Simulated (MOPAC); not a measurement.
# C2H8OSSi (SMILES [SiH3]OCCS) at PM6-D3H4X

What is the vertical ionisation energy of C2H8OSSi at PM6-D3H4X? 

The results are computed with MOPAC 23.2.5.

1 further run of the same task is left out (set aside as unsound or not needed).

## 1. Starting point

C2H8OSSi has 13 atoms, charge 0, and is taken as a singlet. SMILES: `[SiH3]OCCS`. Geometry: optimised at PM6-D3H4X. This is one conformer, not always the lowest.

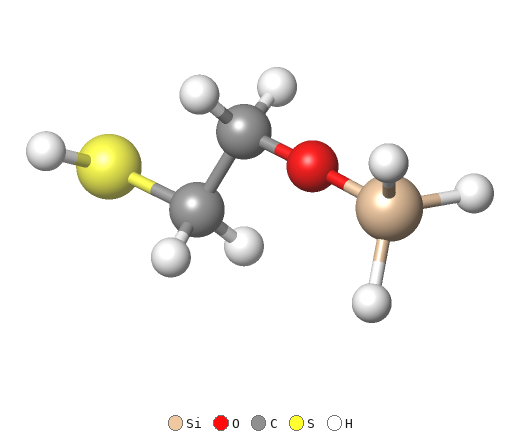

Viewed from a chosen angle; silicon light orange, oxygen red, carbon grey, sulfur yellow, hydrogen white.

## 2. Vibrational wavenumbers at PM6-D3H4X

input.mop

```
THERMO(200,600,200) FORCE PM6-D3H4X THREADS=1 AUX(PRECISION=6)
C2H8OSSi

Si -1.871817 1 -0.644062 1 1.321374 1
O -0.661786 1 0.089124 1 0.604842 1
C 0.423764 1 0.704381 1 -0.041792 1
C 1.178624 1 -0.373352 1 -0.814506 1
S 2.598502 1 0.392749 1 -1.640534 1
H -1.544711 1 -0.788767 1 2.740538 1
H -3.068170 1 0.180334 1 1.144413 1
H -2.049023 1 -1.955092 1 0.694958 1
H 1.045670 1 1.155775 1 0.771393 1
H -0.025657 1 1.476267 1 -0.713582 1
H 0.508163 1 -0.888099 1 -1.541793 1
H 1.590808 1 -1.142244 1 -0.112067 1
H 1.980038 1 0.939196 1 -2.707896 1
```

Launch:

```console
$ mopac input.mop
```

input.out:

```text
MOPAC v23.2.5
PM6-D3H4X CALCULATION RESULTS
[...]
           Empirical Formula: C2 H8 O Si S  =    13 atoms
      MOLECULAR POINT GROUP   :   C1
[...]
 DIPOLE           X         Y         Z       TOTAL
 POINT-CHG.     0.822    -0.245     0.972     1.296
 HYBRID         0.254     0.158    -0.022     0.300
 SUM            1.076    -0.087     0.950     1.438
          GRADIENT NORM =   0.00707
[...]
          ZERO POINT ENERGY      55.633 KCAL/MOL
[...]
 FREQUENCY            48.46         C  4 -- S  5         +22.1% (999.0%)      0.0%
[...]
 FREQUENCY            65.15         Si 1 -- H  7         +20.5% (583.0%)      0.8%
[...]
 FREQUENCY          2639.98         C  3 -- H  9         +26.8% ( 53.8%)     98.3%
[...]
 FREQUENCY          2696.71         S  5 -- H 13         +99.3% ( 99.7%)    100.0%
[...]
 FREQUENCY          2735.90         C  3 -- H 10         +49.5% ( 68.5%)     97.8%
[...]
 FREQUENCY          2762.28         C  4 -- H 11         +51.1% ( 69.4%)     98.1%
[...]
   TEMP. (K)   PARTITION FUNCTION   H.O.F.    ENTHALPY  HEAT CAPACITY ENTROPY
                                   KCAL/MOL   CAL/MOLE    CAL/K/MOL  CAL/K/MOL
 298.00  VIB.     0.3527D+03                  3411.1320    21.2556    23.1029
         ROT.     0.2237D+06                   888.2803     2.9808    27.4592
         INT.     0.7889D+08                  4299.4123    24.2364    50.5621
         TRA.     0.1089D+28                  1480.4672     4.9680    39.9515
         TOT.                      -69.592    5779.8795    29.2044    90.5136
 200.00  VIB.     0.4991D+02                  1652.9424    14.7309    16.0351
         ROT.     0.1230D+06                   596.1613     2.9808    26.2705
[...]
           FORCE CONSTANT IN CARTESIAN COORDINATES (Millidynes/A)
    ATOM   CHEMICAL       X               Y               Z
   NUMBER   SYMBOL  FORCE CONSTANT  FORCE CONSTANT  FORCE CONSTANT
      1      Si        6.275556        4.580898        4.575818
      2       O        8.524875        1.055085        0.963874
      3       C        6.539027        7.032079        6.470601
      4       C        5.180372        6.645837        6.102076
      5       S        3.858653        0.645728        4.262851
      6       H        0.539704        0.346317        2.361201
      7       H        0.533425        1.609536        1.106131
      8       H        0.540786        2.108252        0.603156
      9       H        1.112739        1.218310        3.221992
     10       H        1.133979        1.799710        2.636281
[...]
 * JOB ENDED NORMALLY *
[...]
```

Run time: 0.68 s. Hardware: 1 thread of Arm Neoverse N1, shared host.

## 3. The doublet cation: the energy at PM6-D3H4X

run.mop

```
charge=1 disp uhf doublet 1scf pm6-d3h4x threads=1 aux(precision=6)
C2H8OSSi charge 1

Si    -1.871817 1    -0.644062 1     1.321374 1
O     -0.661786 1     0.089124 1     0.604842 1
C      0.423764 1     0.704381 1    -0.041792 1
C      1.178624 1    -0.373352 1    -0.814506 1
S      2.598502 1     0.392749 1    -1.640534 1
H     -1.544711 1    -0.788767 1     2.740538 1
H     -3.068170 1     0.180334 1     1.144413 1
H     -2.049023 1    -1.955092 1     0.694958 1
H      1.045670 1     1.155775 1     0.771393 1
H     -0.025657 1     1.476267 1    -0.713582 1
H      0.508163 1    -0.888099 1    -1.541793 1
H      1.590808 1    -1.142244 1    -0.112067 1
H      1.980038 1     0.939196 1    -2.707896 1
```

Launch:

```console
$ mopac run.mop
```

run.out, shortened:

```text
MOPAC v23.2.5
PM6-D3H4X CALCULATION RESULTS
[...]
           Empirical Formula: C2 H8 O Si S  =    13 atoms
      MOLECULAR POINT GROUP   :   C1
[...]
     SCF FIELD WAS ACHIEVED
[...]
                              SUM =        139.02837 KCAL/MOL = FINAL HEAT OF FORMATION
          TOTAL ENERGY            =       -884.80676 EV
          ELECTRONIC ENERGY       =      -3166.35563 EV
          CORE-CORE REPULSION     =       2281.54887 EV
          COSMO AREA              =        154.96 SQUARE ANGSTROMS
          COSMO VOLUME            =        148.76 CUBIC ANGSTROMS
          IONIZATION POTENTIAL    =         13.576221 EV
          ALPHA SOMO LUMO (EV)    =        -13.579 -6.537
          BETA  SOMO LUMO (EV)    =        -13.576 -8.635
          NO. OF ALPHA ELECTRONS  =         16
          NO. OF BETA  ELECTRONS  =         15
          MOLECULAR WEIGHT        =        108.2301         POINT GROUP:  C1
[...]
                             CARTESIAN COORDINATES
   1   Si       -1.871817000    -0.644062000     1.321374000
[...]
              NET ATOMIC CHARGES AND DIPOLE CONTRIBUTIONS
  ATOM NO.   TYPE          CHARGE      No. of ELECS.   s-Pop       p-Pop       d-Pop
    1         Si           0.292210        3.7078     1.16562     1.64481     0.89736
    2          O          -0.520029        6.5200     1.60828     4.91175
    3          C           0.129489        3.8705     1.09911     2.77140
    4          C          -0.528211        4.5282     1.14995     3.37826
    5          S           0.693461        5.3065     1.88991     3.21945     0.19717
    6          H          -0.010398        1.0104     1.01040
    7          H          -0.007936        1.0079     1.00794
    8          H          -0.020542        1.0205     1.02054
    9          H           0.155334        0.8447     0.84467
   10          H           0.149123        0.8509     0.85088
   11          H           0.246347        0.7537     0.75365
   12          H           0.248209        0.7518     0.75179
[...]
 DIPOLE           X         Y         Z       TOTAL
 POINT-CHG.     8.577     2.130    -6.770    11.132
 HYBRID         0.364    -0.170    -0.261     0.479
 SUM            8.940     1.960    -7.031    11.541
[...]
                    (S**2)  =    0.761693
[...]
 * JOB ENDED NORMALLY *
[...]
```

Run time: 0.06 s. Hardware: 1 thread of Arm Neoverse N1, shared host.

## 4. Results

At PM6-D3H4X:

```
                                          quantity           value
               run 2, PM6-D3H4X: heat of formation  -69.6 kcal/mol
      run 2, PM6-D3H4X: lowest harmonic wavenumber         48 cm⁻¹
     run 2, PM6-D3H4X: highest harmonic wavenumber       2762 cm⁻¹
               run 2, PM6-D3H4X: zero-point energy    232.8 kJ/mol
                      doublet cation: total energy    -32.51605 Eh
        doublet cation: HOMO energy (over α and β)       -13.58 eV
        doublet cation: LUMO energy (over α and β)        -8.63 eV
                 doublet cation: dispersion energy    -4.56 kJ/mol
                 doublet cation: heat of formation  139.0 kcal/mol
                              doublet cation: ⟨S²⟩           0.762
vertical ionisation energy (to the doublet cation)        9.047 eV
```

**Reading.** Removing an electron at fixed nuclei costs 9.05 eV (873 kJ/mol). All 33 modes (run 2, PM6-D3H4X) are real, so the shape is a minimum at this level.
